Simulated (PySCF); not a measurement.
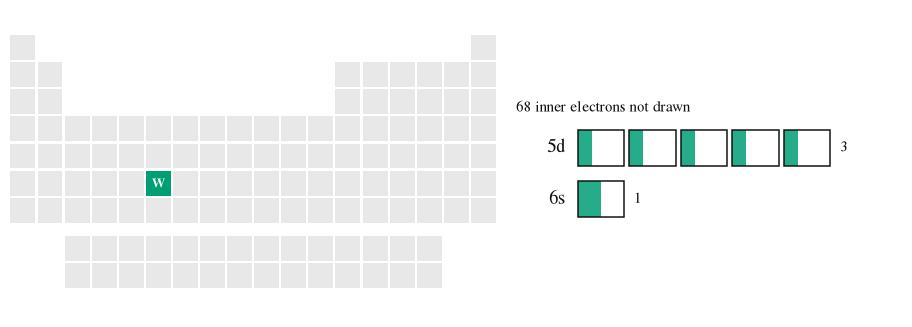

*Left, the place of tungsten in the periodic table; right, the outer shells of the nominal configuration: a box for each of the 2l + 1 orbitals, shaded by the share of the shell that is filled, with the electron count at the right.*

## Atomic calculation, with input and output: W²⁺

System: W²⁺, configuration 1s2 2s2 2p6 3s2 3p6 3d10 4s2 4p6 4d10 4f14 5s2 5p6 5d3 6s1, multiplicity 3.
Method: unrestricted PBE0, aug-cc-pVTZ-PP plus 1 even-tempered diffuse shell per l with ECP60, scalar-relativistic core potential (PySCF).

The input:
```python
from pyscf import gto, scf, dft, mp, cc
import basis_set_exchange as bse
txt = bse.get_basis("aug-cc-pVTZ-PP", elements=["W"], fmt="nwchem", header=False, augment_diffuse=1)
cut = txt.index("\nECP")
mol = gto.M(atom="W 0 0 0", charge=2, spin=2, symmetry="D2h",
            basis=gto.basis.parse(txt[:cut]),
            ecp={"W": gto.basis.parse_ecp(txt[cut:])})
mf = dft.UKS(mol, xc="PBE0")
mf.irrep_nelec = {'Ag': (1, 2), 'B1g': (1, 0), 'B2g': (1, 0), 'B3g': (1, 0), 'B1u': (1, 1), 'B2u': (1, 1), 'B3u': (1, 1)}
mf.kernel()
```

The script is an equivalent of what the driver set up; the driver started from orbitals of its own, so the log can be shorter than this script's would be, and it computed the properties (radii, ⟨L²⟩, response) afterwards. It held the occupations shell by shell, which the script's counts by irreducible representation don't always enforce.

Hardware: 1 thread of Arm Neoverse V2, 23 GiB of memory available, shared host.

Launched within a batch (the task file carries these settings):
```bash
OMP_NUM_THREADS=1 python <driver script> TASK.json OUT
```

The program's output (extracts):
```
damping factor = 0
level_shift factor = 0
DIIS = <class 'pyscf.scf.diis.CDIIS'>
diis_start_cycle = 1
diis_space = 10
diis_damp = 0
SCF conv_tol = 1e-09
SCF conv_tol_grad = None
number electrons alpha = 7  beta = 5
XC functionals = PBE0
    C. Adamo and V. Barone.,  J. Chem. Phys. 110, 6158 (1999)
    M. Ernzerhof and G. E. Scuseria.,  J. Chem. Phys. 110, 5029 (1999)
cycle= 1 E= -66.3090761449206  delta_E= -0.00466  |g|= 0.0121  |ddm|= 0.101
cycle= 2 E= -66.3091611882078  delta_E= -8.5e-05  |g|= 0.00384  |ddm|= 0.0215
cycle= 3 E= -66.3091665689103  delta_E= -5.38e-06  |g|= 0.000592  |ddm|= 0.00703
cycle= 4 E= -66.309166774854  delta_E= -2.06e-07  |g|= 1.69e-05  |ddm|= 0.001
cycle= 5 E= -66.3091667751251  delta_E= -2.71e-10  |g|= 3.04e-07  |ddm|= 4.85e-05
converged SCF energy = -66.3091667751251  <S^2> = 3.0010467  2S+1 = 3.6061318
```

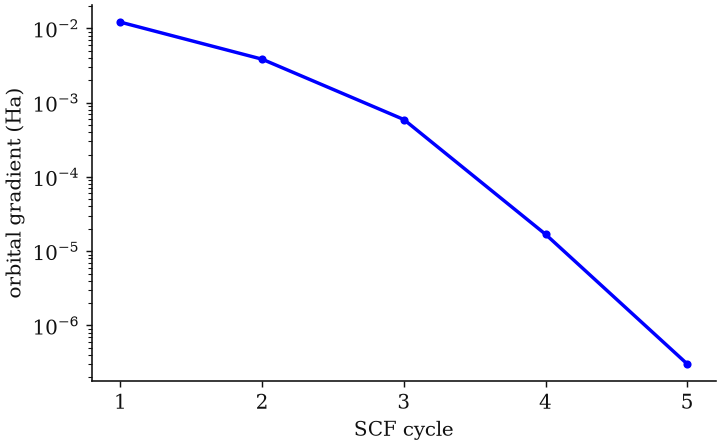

*Convergence: orbital gradient against the SCF cycle.*

The residual falls at every step. It goes from 0.012 to 3.0×10⁻⁷ in 5 steps.

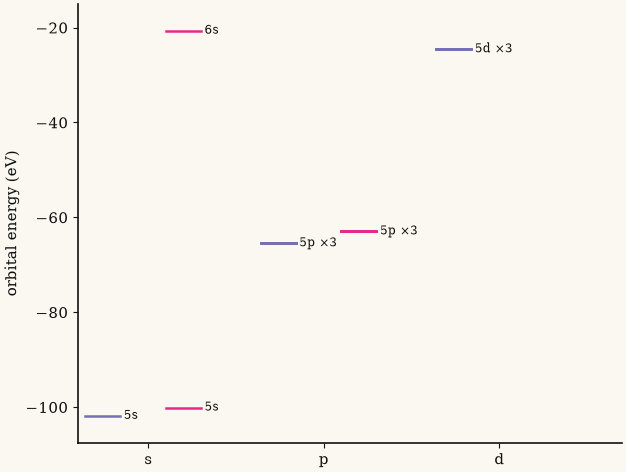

*Orbital energies of the mean field, from the top down to −101.8 eV, by angular momentum, α spin at the left of each column and β at the right; ×n counts the orbitals under one label.*

The highest filled orbital is 6s β at −20.7 eV, the lowest empty one d α at −20.5 eV.

Key numbers:

| quantity | value |
| --- | --- |
| outcome | converged |
| total energy (valence electrons, under a core potential) | −66.309167 hartree |
| ⟨S²⟩ | 3.001 |
| ⟨L²⟩ | 12.01 |
| SCF iterations | 5 |
| wall time | 2.5 s |

Notes:

This is not the ground configuration of the species. ⟨S²⟩ is 3.00 where a pure state of this multiplicity has 2.00, so the determinant is spin-contaminated.
